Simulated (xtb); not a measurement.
Frequency calculation, with input and output: BPH₆ (charge −1)

- system: BPH₆ (B(PH3)H3), charge −1, multiplicity 2
- method: GFN2-xTB, ALPB solvent ethanol (xtb 6.7.1)

The geometry was optimised with GFN2-xTB/ALPB(ethanol).

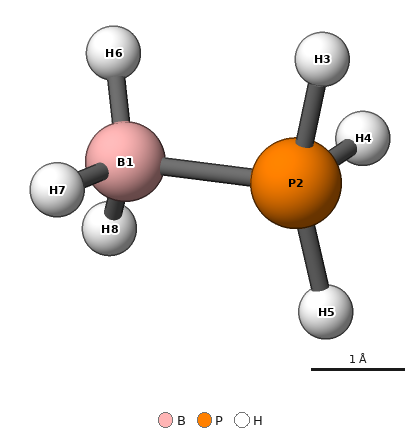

Figure 1. The structure as given in the input (ball-and-stick view, seen at a tilt; atoms are numbered from 1 in the order of the input).

## Input (struc.xyz)
```
8
BH6P
B     -0.033991     0.063480    -0.965541
P     -0.140477     0.251008     0.966880
H      1.165235     0.975768     1.269528
H      0.492254    -0.904743     1.431624
H     -1.453667    -0.454666     1.287171
H      1.141926    -0.086066    -1.235591
H     -0.475881     1.066908    -1.492018
H     -0.695389    -0.911689    -1.262043
```

Hardware: 1 thread of AMD EPYC (Zen 5), 16 GiB of memory available, shared host.

Run as:
```bash
xtb struc.xyz --hess --alpb ethanol --gfn 2 --chrg -1 -u 1 --parallel 1 | tee out.txt
```

## Output
```
* xtb version 6.7.1
   ID    Z sym.   atoms
    1    5 B      1
    2   15 P      2
    3    1 H      3-8

           -------------------------------------------------
          |                Calculation Setup                |
           -------------------------------------------------

          program call               : xtb struc.xyz --hess --alpb ethanol --gfn 2 --chrg -1 -u 1 --parallel 1
          coordinate file            : struc.xyz
          omp threads                :                     1

           -------------------------------------------------
          |                 G F N 2 - x T B                 |
           -------------------------------------------------

      * Hamiltonian:
        H0-scaling (s, p, d)           1.850000    2.230000    2.230000
        zeta-weighting                 0.500000
      * Dispersion:
        s8                             2.700000
        a1                             0.520000
        a2                             5.000000
        s9                             5.000000
      * Repulsion:
        kExp                           1.500000    1.000000
        rExp                           1.000000
      * Coulomb:
        alpha                          2.000000
        third order                    shell-resolved
        anisotropic                    true
        a3                             3.000000
        a5                             4.000000
        cn-shift                       1.200000
        cn-exp                         4.000000
        max-rad                        5.000000

      * Solvation model:               ALPB
        Solvent                        ethanol
        Parameter file                 internal GFN2-xTB/ALPB
        Dielectric constant                2.5300E+01
        Reference state                gsolv [1 M gas/solution]
        Free energy shift                  3.4113E-03 Eh       2.1406E+00 kcal/mol
        Temperature                        2.9815E+02 K
        Density                            7.8930E-01 kg/L
        Solvent mass                       4.6070E+01 g/mol
        Interaction kernel             P16
        Born radius scaling (c1)           1.6245E+00
        Born radii integrator          GBOBC
        Born offset                        0.0000E+00 a0       0.0000E+00 AA
        H-bond correction              true
        Ion screening                  false
        Surface tension                    1.0000E-05 Eh       1.5569E+01 dyn/cm
        Grid points                               230 per atom

          ...................................................
          :                      SETUP                      :
          :.................................................:
          :  # basis functions                  20          :
          :  # atomic orbitals                  19          :
          :  # shells                           11          :
          :  # electrons                        15          :
          :  max. iterations                   250          :
          :  Hamiltonian                  GFN2-xTB          :
          :  restarted?                      false          :
          :  GBSA solvation                   true          :
          :  PC potential                    false          :
          :  electronic temp.          300.0000000     K    :
          :  accuracy                    1.0000000          :
          :  -> integral cutoff          0.2500000E+02      :
          :  -> integral neglect         0.1000000E-07      :
          :  -> SCF convergence          0.1000000E-05 Eh   :
          :  -> wf. convergence          0.1000000E-03 e    :
          :  Broyden damping             0.4000000          :
          :  net charge                         -1          :
          :  unpaired electrons                  1          :
          ...................................................

 iter      E             dE          RMSdq      gap      omega  full diag
   1     -6.6148071 -0.661481E+01  0.102E+01    4.82       0.0  T
   2     -7.0294198 -0.414613E+00  0.910E+00    4.03       1.0  T
   3     -7.0768303 -0.474104E-01  0.496E+00    4.24       1.0  T
   4     -7.0527398  0.240905E-01  0.348E+00    4.12       1.0  T
   5     -7.0758325 -0.230927E-01  0.209E+00    4.18       1.0  T
   6     -7.0846114 -0.877885E-02  0.391E-01    4.26       1.0  T
   7     -7.0849112 -0.299838E-03  0.271E-01    4.23       1.0  T
   8     -7.0850900 -0.178748E-03  0.467E-02    4.24       1.0  T
   9     -7.0850901 -0.950362E-07  0.191E-02    4.24       1.8  T
  10     -7.0850905 -0.444470E-06  0.438E-03    4.24       8.1  T
  11     -7.0850905  0.352931E-09  0.228E-03    4.24      15.5  T
  12     -7.0850905 -0.167493E-07  0.100E-03    4.24      35.2  T
  13     -7.0850905 -0.403264E-08  0.124E-04    4.24     284.3  T
  14     -7.0850905  0.380140E-12  0.463E-05    4.24     764.1  T

   *** convergence criteria satisfied after 14 iterations ***

         #    Occupation            Energy/Eh            Energy/eV
      -------------------------------------------------------------
         1        2.0000           -0.6063486             -16.4996
         2        2.0000           -0.4695891             -12.7782
         3        2.0000           -0.4398643             -11.9693
         4        2.0000           -0.4216661             -11.4741
         5        2.0000           -0.3852151             -10.4822
         6        2.0000           -0.3841833             -10.4542
         7        2.0000           -0.3550841              -9.6623
         8        1.0000           -0.2788406              -7.5876 (HOMO)
         9                         -0.1229616              -3.3460 (LUMO)
        10                         -0.0492516              -1.3402
        11                         -0.0199112              -0.5418
        12                          0.0085620               0.2330
        13                          0.1873483               5.0980
       ...                                ...                  ...
        19                          1.2916574              35.1478
      -------------------------------------------------------------
                  HL-Gap            0.1558791 Eh            4.2417 eV
             Fermi-level           -0.2589318 Eh           -7.0459 eV

 SCC (total)                   0 d,  0 h,  0 min,  0.002 sec
 SCC setup                      ...        0 min,  0.000 sec (  8.073%)
 Dispersion                     ...        0 min,  0.000 sec (  1.191%)
 classical contributions        ...        0 min,  0.000 sec (  0.347%)
 integral evaluation            ...        0 min,  0.000 sec ( 11.222%)
 iterations                     ...        0 min,  0.001 sec ( 57.169%)
 molecular gradient             ...        0 min,  0.000 sec ( 19.293%)
 printout                       ...        0 min,  0.000 sec (  2.332%)

         :::::::::::::::::::::::::::::::::::::::::::::::::::::
         ::                     SUMMARY                     ::
         :::::::::::::::::::::::::::::::::::::::::::::::::::::
         :: total energy              -7.039847480295 Eh    ::
         :: total w/o Gsasa/hb        -7.029786125796 Eh    ::
         :: gradient norm              0.000243604970 Eh/a0 ::
         :: HOMO-LUMO gap              4.241685240416 eV    ::
         ::.................................................::
         :: SCC energy                -7.085089832774 Eh    ::
         :: -> isotropic ES            0.138029297625 Eh    ::
         :: -> anisotropic ES          0.003229187062 Eh    ::
         :: -> anisotropic XC          0.003916486392 Eh    ::
         :: -> dispersion             -0.005595526295 Eh    ::
         :: -> Gsolv                  -0.091080627068 Eh    ::
         ::    -> Gelec               -0.081019272569 Eh    ::
         ::    -> Gsasa               -0.007515083794 Eh    ::
         ::    -> Ghb                 -0.005957534340 Eh    ::
         ::    -> Gshift               0.003411263635 Eh    ::
         :: repulsion energy           0.045242352479 Eh    ::
         :: add. restraining           0.000000000000 Eh    ::
         :: total charge              -1.000000000000 e     ::
         :::::::::::::::::::::::::::::::::::::::::::::::::::::

           -------------------------------------------------
          |                Numerical Hessian                |
           -------------------------------------------------
step length          :   0.00500
SCC accuracy         :   0.30000
Hessian scale factor :   1.00000
frozen atoms in %    :   0.00000    0
RMS gradient         :   0.00024
estimated CPU  time      0.00 min

writing file <hessian>.

 projected vibrational frequencies (cm⁻¹)
eigval :       -0.00    -0.00     0.00     0.00     0.00     0.00
eigval :      136.80   521.39   535.57   595.58   789.11   807.53
eigval :      819.06  1014.96  1051.52  1087.15  1225.14  1246.75
eigval :     1326.18  1568.41  2127.19  2138.12  2217.26  2273.66
           -------------------------------------------------
          |                Property Printout                |
           -------------------------------------------------

    * Orbital Energies and Occupations

         #    Occupation            Energy/Eh            Energy/eV
      -------------------------------------------------------------
         1        2.0000           -0.6063488             -16.4996
         2        2.0000           -0.4695899             -12.7782
         3        2.0000           -0.4398645             -11.9693
         4        2.0000           -0.4216663             -11.4741
         5        2.0000           -0.3852156             -10.4822
         6        2.0000           -0.3841838             -10.4542
         7        2.0000           -0.3550845              -9.6623
         8        1.0000           -0.2788408              -7.5876 (HOMO)
         9                         -0.1229618              -3.3460 (LUMO)
        10                         -0.0492518              -1.3402
        11                         -0.0199115              -0.5418
        12                          0.0085618               0.2330
        13                          0.1873478               5.0980
        14                          0.2405579               6.5459
        15                          0.2870415               7.8108
        16                          0.3002176               8.1693
        17                          0.3925237              10.6811
        18                          0.8212202              22.3465
        19                          1.2916571              35.1478
      -------------------------------------------------------------
                  HL-Gap            0.1558790 Eh            4.2417 eV
             Fermi-level           -0.2589320 Eh           -7.0459 eV

     #   Z          covCN         q      C6AA      α(0)
     1   5 B        3.703     0.312    17.630     6.794
     2  15 P        3.847    -0.517   185.498    24.466
     3   1 H        0.961     0.002     3.021     2.717
     4   1 H        0.977    -0.008     3.194     2.793
     5   1 H        0.960     0.002     3.023     2.718
     6   1 H        0.918    -0.262    16.866     6.423
     7   1 H        0.918    -0.268    17.716     6.583
     8   1 H        0.918    -0.261    16.853     6.421

 Mol. C6AA /au·bohr⁶  :       1256.290447
 Mol. C8AA /au·bohr⁸  :      35738.590769
 Mol. α(0) /au        :         58.914257

Wiberg/Mayer (AO) data.
largest (>0.10) Wiberg bond orders for each atom

 ---------------------------------------------------------------------------
     #   Z sym  total        # sym  WBO       # sym  WBO       # sym  WBO
 ---------------------------------------------------------------------------
     1   5 B    3.527 --     7 H    0.888     8 H    0.883     6 H    0.882
                             2 P    0.800
     2  15 P    3.630 --     4 H    0.955     3 H    0.880     5 H    0.879
                             1 B    0.800
Molecule has no symmetry elements
It seems to be the C1 point group
     3   1 H    0.970 --     2 P    0.880
     4   1 H    1.000 --     2 P    0.955
     5   1 H    0.969 --     2 P    0.879
     6   1 H    0.932 --     1 B    0.882
     7   1 H    0.928 --     1 B    0.888
     8   1 H    0.932 --     1 B    0.883
 ---------------------------------------------------------------------------

Topologies differ in total number of bonds
Writing topology from bond orders to xtbtopo.mol

molecular dipole:
                 x           y           z       tot (Debye)
 q only:        0.129      -0.239       0.463
   full:        0.219      -0.398       0.273       1.346
molecular quadrupole (traceless):
                xx          xy          yy          xz          yz          zz
 q only:        1.977       0.109       1.837       0.125      -0.185      -3.814
  q+dip:        3.131       0.391       2.630       0.570      -0.993      -5.761
   full:        2.151      -0.269       2.504       0.571      -0.960      -4.655

           -------------------------------------------------
          |               Frequency Printout                |
           -------------------------------------------------
 projected vibrational frequencies (cm⁻¹)
eigval :       -0.00    -0.00     0.00     0.00     0.00     0.00
eigval :      136.80   521.39   535.57   595.58   789.11   807.53
eigval :      819.06  1014.96  1051.52  1087.15  1225.14  1246.75
eigval :     1326.18  1568.41  2127.19  2138.12  2217.26  2273.66
 reduced masses (amu)
   1: 25.10   2: 15.41   3: 17.66   4: 14.04   5:  5.33   6: 14.72   7:  1.21   8:  2.67
   9:  1.87  10: 13.08  11:  4.12  12:  4.12  13:  4.29  14:  3.17  15:  2.23  16:  2.62
  17:  1.65  18:  1.57  19:  1.11  20:  1.04  21:  1.79  22:  1.81  23:  1.75  24:  1.15
 IR intensities (km·mol⁻¹)
   1: 12.42   2: 20.88   3: 16.73   4: 11.20   5:  1.73   6: 11.43   7:  0.94   8:  6.41
   9:  7.19  10:  0.20  11:211.23  12: 38.14  13:102.54  14:******  15: 31.82  16:707.12
  17:162.55  18:166.04  19:  3.24  20: 95.39  21:707.02  22:738.58  23:386.50  24:321.66
 Raman intensities (Ä⁴*amu⁻¹)
   1:  0.00   2:  0.00   3:  0.00   4:  0.00   5:  0.00   6:  0.00   7:  0.00   8:  0.00
   9:  0.00  10:  0.00  11:  0.00  12:  0.00  13:  0.00  14:  0.00  15:  0.00  16:  0.00
  17:  0.00  18:  0.00  19:  0.00  20:  0.00  21:  0.00  22:  0.00  23:  0.00  24:  0.00
 output can be read by thermo (or use thermo option).
 writing <g98.out> molden fake output.
 recommended (thermochemical) frequency scaling factor: 1.0
           -------------------------------------------------
          |             Thermodynamic Functions             |
           -------------------------------------------------

c1  symmetry found (for desy threshold:  0.10E+00) used in thermo

          ...................................................
          :                      SETUP                      :
          :.................................................:
          :  # frequencies                          18      :
          :  # imaginary freq.                       0      :
          :  linear?                             false      :
          :  only rotor calc.                    false      :
          :  symmetry                               c1      :
          :  rotational number                       1      :
          :  scaling factor                  1.0000000      :
          :  rotor cutoff                   50.0000000 cm⁻¹ :
          :  imag. cutoff                  -20.0000000 cm⁻¹ :
          :.................................................:

    mode    ω/cm⁻¹     T·S(HO)/kcal·mol⁻¹    T·S(FR)/kcal·mol⁻¹   T·S(vib)
   ------------------------------------------------------------------------
       1    136.80    -0.84917 ( 98.25%)    -0.75734 (  1.75%)    -0.84756
   ------------------------------------------------------------------------

   temp. (K)  partition function   enthalpy   heat capacity  entropy
                                   cal/mol     cal/K/mol   cal/K/mol   J/K/mol
 298.15  VIB   2.82                 1005.789      8.803      5.429
         ROT  0.116E+05              888.752      2.981     21.577
         INT  0.327E+05             1894.541     11.784     27.006
         TR   0.320E+27             1481.254      4.968     37.503
         TOT                        3375.7950    16.7517    64.5087   269.9043

       T/K    H(0)-H(T)+PV         H(T)/Eh          T*S/Eh         G(T)/Eh
   ------------------------------------------------------------------------
    298.15    0.537967E-02    0.543179E-01    0.306502E-01    0.236677E-01
   ------------------------------------------------------------------------

         :::::::::::::::::::::::::::::::::::::::::::::::::::::
         ::                  THERMODYNAMIC                  ::
         :::::::::::::::::::::::::::::::::::::::::::::::::::::
         :: total free energy          -7.016179773501 Eh   ::
         ::.................................................::
         :: total energy               -7.039847480046 Eh   ::
         :: zero point energy           0.048938193320 Eh   ::
         :: G(RRHO) w/o ZPVE           -0.025270486774 Eh   ::
         :: G(RRHO) contrib.            0.023667706545 Eh   ::
         :::::::::::::::::::::::::::::::::::::::::::::::::::::

           -------------------------------------------------
          | TOTAL ENERGY               -7.039847480046 Eh   |
          | TOTAL ENTHALPY             -6.985529614966 Eh   |
          | TOTAL FREE ENERGY          -7.016179773501 Eh   |
          | GRADIENT NORM               0.000243656616 Eh/α |
          | HOMO-LUMO GAP               4.241682199305 eV   |
           -------------------------------------------------

------------------------------------------------------------------------
------------------------------------------------------------------------
 total:
 *  cpu-time:     0 d,  0 h,  0 min,  0.049 sec
 * ratio c/w:     1.000 speedup
 SCF:
 *  cpu-time:     0 d,  0 h,  0 min,  0.002 sec
 * ratio c/w:     0.999 speedup
 analytical hessian:
 *  cpu-time:     0 d,  0 h,  0 min,  0.042 sec
 * ratio c/w:     1.000 speedup
```

## File vibspectrum
```
$vibrational spectrum
#  mode     symmetry     wave number   IR intensity    selection rules
#                         cm**(-1)      (km*mol⁻¹)        IR
     1                      -0.00         0.00000          -
     2                      -0.00         0.00000          -
     3                       0.00         0.00000          -
     4                       0.00         0.00000          -
     5                       0.00         0.00000          -
     6                       0.00         0.00000          -
     7        a            136.80         0.94109         YES
     8        a            521.39         6.41332         YES
     9        a            535.57         7.18999         YES
    10        a            595.58         0.20287         YES
    11        a            789.11       211.23203         YES
    12        a            807.53        38.14054         YES
    13        a            819.06       102.53728         YES
    14        a           1014.96      1613.70893         YES
    15        a           1051.52        31.81549         YES
    16        a           1087.15       707.11670         YES
    17        a           1225.14       162.54775         YES
    18        a           1246.75       166.04107         YES
    19        a           1326.18         3.24326         YES
    20        a           1568.41        95.38730         YES
    21        a           2127.19       707.02490         YES
    22        a           2138.12       738.57775         YES
    23        a           2217.26       386.50468         YES
    24        a           2273.66       321.66244         YES
$end
```

## Standard error
```
normal termination of xtb
```

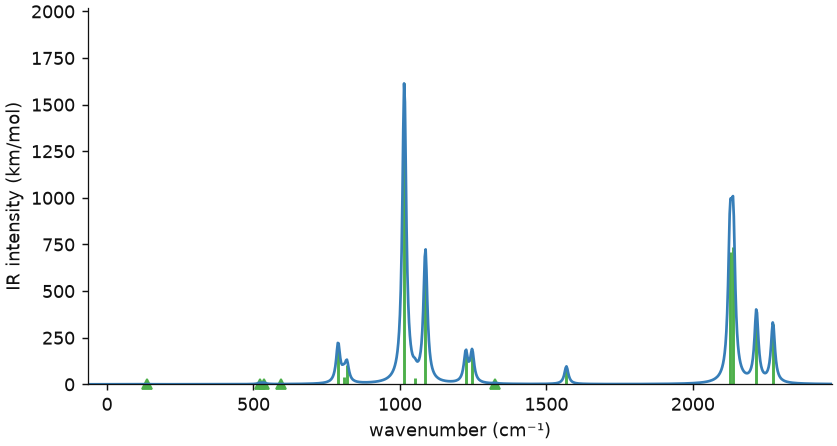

Figure 2. Harmonic infrared spectrum, unscaled: sticks (degenerate modes added up, dark ones marked on the axis) with a Lorentzian envelope of 16 cm⁻¹ full width, scaled to the tallest stick. 18 modes from 137 to 2274 cm⁻¹, none imaginary. The strongest line is at 1015 cm⁻¹ (1614 km/mol).

## Key numbers

```csv
quantity,value
outcome,converged
electrons treated,15
total energy,−7.039847 hartree
dispersion energy,−0.005596 hartree
solvation energy,−0.091081 hartree
basis functions,20
zero-point energy,0.048938 hartree
"wavenumbers, lowest and highest",137 and 2274 cm⁻¹
peak memory,0.07 GiB
```
